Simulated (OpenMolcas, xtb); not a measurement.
**A ladder of methods for C2H3F2 (SMILES [CH2]C(F)F)**

C2H3F2 has 7 atoms, charge 0, and is taken as a doublet. SMILES: `[CH2]C(F)F`. The shape is that of a PBE0-D4/def2-TZVP optimisation. This is one conformer, not always the lowest.

```jsonl
{"atom": "C", "x (Å)": "-0.4680", "y (Å)": "0.7431", "z (Å)": "-0.0251"}
{"atom": "C", "x (Å)": "0.3488", "y (Å)": "-0.4831", "z (Å)": "-0.0095"}
{"atom": "F", "x (Å)": "0.4999", "y (Å)": "-0.9444", "z (Å)": "1.2628"}
{"atom": "F", "x (Å)": "-0.2458", "y (Å)": "-1.4664", "z (Å)": "-0.7389"}
{"atom": "H", "x (Å)": "-1.0574", "y (Å)": "0.9780", "z (Å)": "-0.8997"}
{"atom": "H", "x (Å)": "-0.3760", "y (Å)": "1.4517", "z (Å)": "0.7854"}
{"atom": "H", "x (Å)": "1.3597", "y (Å)": "-0.3469", "z (Å)": "-0.4209"}
```

Quantity: the energy change with the C2–F4 bond stretched from 1.361 to 2.042 Å, in eV. The values are calculated.

```csv
level,kind,program,value (eV)
GFN-FF,force field,xtb,1.31
GFN0-xTB,semi-empirical,xtb,1.44
UHF/def2-SVPD,Hartree–Fock,OpenMolcas,2.91
USVWN5/def2-SVPD,LDA,OpenMolcas,2.44
U-revPBE/def2-SVPD,GGA,OpenMolcas,1.93
UTPSS/def2-SVPD,meta-GGA,OpenMolcas,2.09
UB3LYP/def2-SVPD,global hybrid,OpenMolcas,2.33
UPBE0/def2-SVPD,global hybrid,OpenMolcas,2.59
```

The first shape isn't each level's own minimum. The values span 1.31 to 2.91 eV. Spin contamination of the reference (⟨S²⟩ at least 0.1 too high) touches UHF/def2-SVPD.

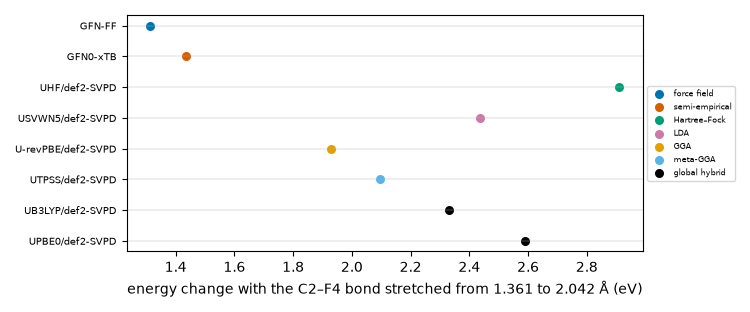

The values of the table, level by level.

Wall times with 7 atoms in the input: OpenMolcas (12 runs), 16 s to 2.7 min each. They ran on one thread of various AMD EPYC and Arm Neoverse processors. The hosts were shared with other jobs, which can slow a run.
